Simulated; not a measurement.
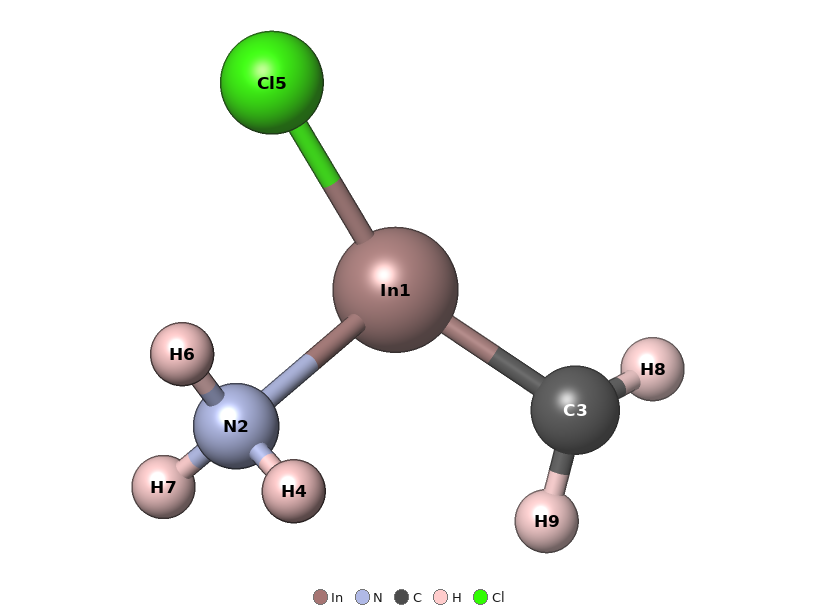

The computed structure is the end point of a PBE0-D4/def2-TZVP optimisation.

Question: How are the neighbours of atom 2 arranged?

Answer: N2 has 4 neighbours (In1 at 2.40, H4 at 1.01, H6 at 1.01, H7 at 1.01 Å); the arrangement is tetrahedral.

Question: How are the neighbours of atom 3 arranged?

Answer: C3 has 3 neighbours (In1 at 2.02, H8 at 1.09, H9 at 1.10 Å); the arrangement is trigonal pyramidal.

Run time: the PBE0-D4/def2-TZVP run behind this (9 atoms in its input) took 91 s of wall time on 4 threads of Arm Neoverse V2. The host was shared, and the program was a development build.
